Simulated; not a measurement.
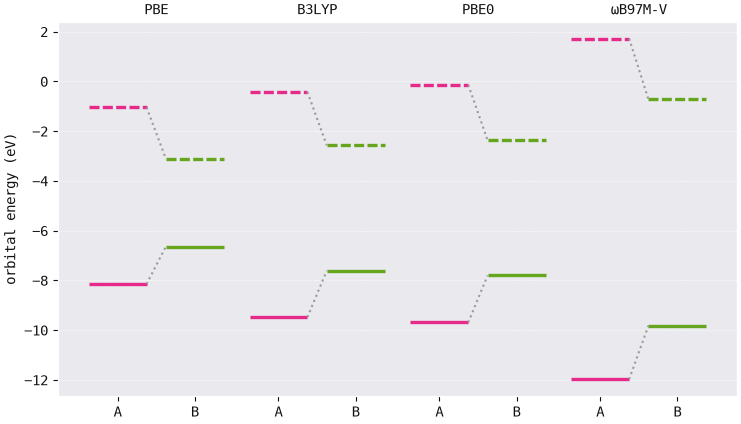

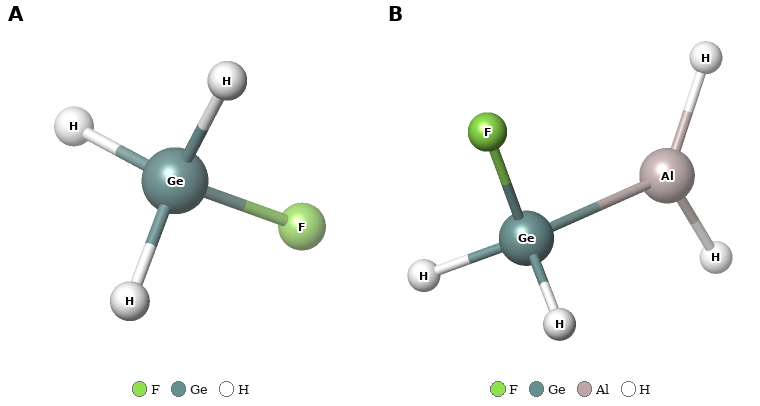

One change: A, GeH₃F (SMILES [F][GeH3]), becomes B, AlGeH₄F (SMILES [F][GeH2][AlH2]). H on Ge is replaced by AlH₂. HOMO (solid) and LUMO (dashed) computed in def2-TZVPP at PBE0-D4/def2-TZVP geometries, both minima by their frequencies, gas phase. Empty levels above zero depend strongly on the basis.

**What does the change do to HOMO and LUMO?**

PBE: the HOMO rises by 1.51 eV, the LUMO falls by 2.07 eV, and the separation goes from 7.10 to 3.53 eV. B3LYP: the HOMO rises by 1.87 eV, the LUMO falls by 2.15 eV, and the separation goes from 9.05 to 5.04 eV. PBE0: the HOMO rises by 1.89 eV, the LUMO falls by 2.23 eV, and the separation goes from 9.55 to 5.43 eV. ωB97M-V: the HOMO rises by 2.15 eV, the LUMO falls by 2.45 eV, and the separation goes from 13.69 to 9.09 eV.

**Do the functionals agree on the effect?**

They agree on the direction for both levels; the HOMO shift lies between 1.51 and 2.15 eV and the LUMO shift between −2.45 and −2.07 eV, while the separations themselves differ by up to 6.6 eV between functionals.
